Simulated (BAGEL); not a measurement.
**C2H3S− (SMILES C=C[S-]) at B3LYP/6-31G(d) (density fitting with qzvpp-jkfit, spherical functions)**

What is the energy change on altering one bond length of C2H3S− at B3LYP/6-31G* (density fitting with qzvpp-jkfit, spherical functions)? 

Program for the calculation: BAGEL 1.2.2.

1 further run of the same task is left out (set aside as unsound or not needed).

## (1) Starting point

C2H3S−: 6 atoms, total charge -1, spin state singlet. SMILES: `C=C[S-]`. Geometry: relaxed at GFN2-xTB.

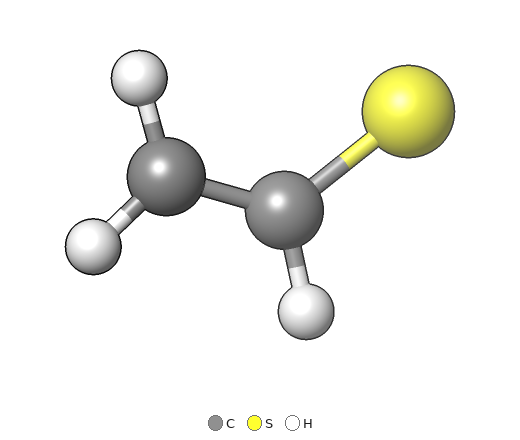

The structure, seen from a chosen angle (carbon grey, sulfur yellow, hydrogen white).

## (2) The energy at B3LYP/6-31G(d) (density fitting with qzvpp-jkfit, spherical functions)

Input file input.json:

```json
{ "bagel": [

{
  "title": "molecule",
  "basis": "6-31gs.json",
  "df_basis": "qzvpp-jkfit",
  "angstrom": "true",
  "geometry": [
    { "atom": "C", "xyz": [   -0.460730,    0.221690,   -0.536290 ] },
    { "atom": "C", "xyz": [    0.382310,   -0.064990,    0.464320 ] },
    { "atom": "S", "xyz": [    0.942830,   -1.607330,    0.925770 ] },
    { "atom": "H", "xyz": [   -0.871980,   -0.551520,   -1.166630 ] },
    { "atom": "H", "xyz": [   -0.761760,    1.239390,   -0.754870 ] },
    { "atom": "H", "xyz": [    0.769320,    0.762760,    1.067700 ] }
  ]
},
{ "title": "ks", "xc_func": "b3lyp", "charge": -1 },
{ "title": "print", "file": "orbitals.molden", "orbitals": "true" }

]}
```

The basis set 6-31G* is read from a file made from the Basis Set Exchange's data (not shown).

Command:

```bash
$ BAGEL_NUM_THREADS=1 BAGEL input.json > input.out
```

The log of the run:

```text
* using 1 threads per process

  ===============================================================
  ===============================================================

  *** Geometry ***

  { "atom" : "C", "xyz" : [     -0.870654,      0.418933,     -1.013441 ] },
  { "atom" : "C", "xyz" : [      0.722461,     -0.122813,      0.877438 ] },
  { "atom" : "S", "xyz" : [      1.781690,     -3.037413,      1.749452 ] },
  { "atom" : "H", "xyz" : [     -1.647803,     -1.042222,     -2.204611 ] },
  { "atom" : "H", "xyz" : [     -1.439518,      2.342108,     -1.426498 ] },
  { "atom" : "H", "xyz" : [      1.453804,      1.441407,      2.017661 ] },

  Number of auxiliary basis functions:      332

  Since a DF basis is specified, we compute 2- and 3-index integrals:
    o Being stored without compression. Storage requirement is 0.007 GB

  Number of basis functions:       52
  Number of electrons      :       31

    * METHOD: MOLECULE                             0.21

  *** Kohn-Sham DFT ***

    * Removing 9621 points whose weight is below 1.00e-10
    * Grid points: 79815

  === Nuclear Repulsion ===
    85.2877944158

       - DIIS with orbital gradients will be used.

  === KS iteration (b3lyp / 6-31gs.json) ===
      0       -448.99452721          0.19835869           0.38
      1       -442.80607118          0.22249355           0.34
      2       -440.07583818          0.23035318           0.27
      3       -466.61862417          0.16567485           0.34
      4       -475.17348118          0.06072119           0.28
      5       -475.28786891          0.05317337           0.30
      6       -476.19146973          0.00763084           0.32
      7       -476.20162601          0.00258912           0.29
      8       -476.20290680          0.00114566           0.30
      9       -476.20357158          0.00014503           0.26
     10       -476.20357969          0.00003539           0.28
     11       -476.20357996          0.00001029           0.27
     12       -476.20357999          0.00000276           0.29
     13       -476.20357999          0.00000158           0.27
     14       -476.20357999          0.00000026           0.25
     15       -476.20357999          0.00000007           0.24
     16       -476.20357999          0.00000002           0.27
     17       -476.20357999          0.00000001           0.23
    * SCF iteration converged.

    * Permanent dipole moment:
           (    0.359958,    -0.914503,     0.309061) a.u.

    * METHOD: KS                                   5.99

    * METHOD: PRINT                                0.01

  ===============================================================
```

It took 6.9 s on 1 thread of Intel Xeon at 2.50GHz (Skylake/Cascade Lake), shared host.

## (3) The distorted shape, same level

Input file dft.json:

```json
{ "bagel" : [

{
  "title" : "molecule",
  "basis" : "6-31gs.json",
  "df_basis" : "qzvpp-jkfit",
  "angstrom" : true,
  "geometry" : [
    { "atom" : "C", "xyz" : [      -0.255123,       0.608261,      -0.221148 ] },
    { "atom" : "C", "xyz" : [       0.587917,       0.321581,       0.779462 ] },
    { "atom" : "S", "xyz" : [       1.148437,      -1.220759,       1.240912 ] },
    { "atom" : "H", "xyz" : [      -0.871980,      -0.551520,      -1.166630 ] },
    { "atom" : "H", "xyz" : [      -0.556153,       1.625961,      -0.439728 ] },
    { "atom" : "H", "xyz" : [       0.974927,       1.149331,       1.382842 ] }
  ]
},

{ "title" : "ks", "xc_func" : "b3lyp", "charge" : -1 },

{ "title" : "print", "file" : "orbitals.molden", "orbitals" : true }

]}
```

The basis set 6-31G* is read from a file made from the Basis Set Exchange's data (not shown).

Command:

```bash
$ BAGEL_NUM_THREADS=1 BAGEL dft.json > dft.out
```

The log of the run:

```text
* using 1 threads per process

  ===============================================================
  ===============================================================

  *** Geometry ***

  { "atom" : "C", "xyz" : [     -0.482113,      1.149447,     -0.417909 ] },
  { "atom" : "C", "xyz" : [      1.111002,      0.607700,      1.472970 ] },
  { "atom" : "S", "xyz" : [      2.170231,     -2.306900,      2.344984 ] },
  { "atom" : "H", "xyz" : [     -1.647803,     -1.042222,     -2.204611 ] },
  { "atom" : "H", "xyz" : [     -1.050977,      3.072621,     -0.830965 ] },
  { "atom" : "H", "xyz" : [      1.842345,      2.171921,      2.613193 ] },

  Number of auxiliary basis functions:      332

  Since a DF basis is specified, we compute 2- and 3-index integrals:
    o Being stored without compression. Storage requirement is 0.007 GB

  Number of basis functions:       52
  Number of electrons      :       31

    * METHOD: MOLECULE                             0.22

  *** Kohn-Sham DFT ***

    * Removing 9117 points whose weight is below 1.00e-10
    * Grid points: 80319

  === Nuclear Repulsion ===
    83.7284101119

       - DIIS with orbital gradients will be used.

  === KS iteration (b3lyp / 6-31gs.json) ===
      0       -448.82075027          0.19535621           0.35
      1       -444.76383396          0.21388702           0.32
      2       -440.21405510          0.23619671           0.27
      3       -466.31779866          0.15302387           0.37
      4       -474.88879122          0.06973434           0.32
      5       -473.01589778          0.08262438           0.32
      6       -476.05619698          0.01800075           0.27
      7       -476.10356992          0.00990044           0.26
      8       -476.12845274          0.00216196           0.26
      9       -476.13045927          0.00045680           0.32
     10       -476.13052996          0.00016383           0.32
     11       -476.13053519          0.00006170           0.31
     12       -476.13053598          0.00002207           0.29
     13       -476.13053615          0.00000567           0.29
     14       -476.13053616          0.00000121           0.29
     15       -476.13053616          0.00000021           0.33
     16       -476.13053616          0.00000010           0.28
     17       -476.13053616          0.00000002           0.25
     18       -476.13053616          0.00000001           0.31
     19       -476.13053616          0.00000001           0.32
     20       -476.13053616          0.00000000           0.31
    * SCF iteration converged.

    * Permanent dipole moment:
           (    0.180315,    -1.070006,     0.062139) a.u.

    * METHOD: KS                                   7.20

    * METHOD: PRINT                                0.01

  ===============================================================
```

Wall time 8.1 s (1 thread of Intel Xeon at 2.50GHz (Skylake/Cascade Lake), shared host).

## (4) Summary of results

At B3LYP/6-31G* (density fitting with qzvpp-jkfit, spherical functions):

| quantity | value |
| --- | --- |
| first shape: total energy | -476.20358 Eh |
| first shape: HOMO energy | 0.88 eV |
| first shape: LUMO energy | 6.37 eV |
| first shape: HOMO–LUMO gap (to an unbound level, set by the basis) | 5.50 eV |
| distorted shape: total energy | -476.13054 Eh |
| distorted shape: HOMO energy | 0.72 eV |
| distorted shape: LUMO energy | 5.20 eV |
| distorted shape: HOMO–LUMO gap (to an unbound level, set by the basis) | 4.48 eV |
| energy change with the C1–H4 bond stretched from 1.079 to 1.618 Å | 1.988 eV |

With the C1–H4 bond stretched from 1.079 to 1.618 Å the energy rises by 1.99 eV (192 kJ/mol). The first shape isn't relaxed at this level, so the change isn't measured from a minimum. The HOMO (first shape) lies at positive energy, 0.88 eV; only total energies tell whether the electron is bound. The HOMO (distorted shape) lies at positive energy, 0.72 eV; only total energies tell whether the electron is bound.
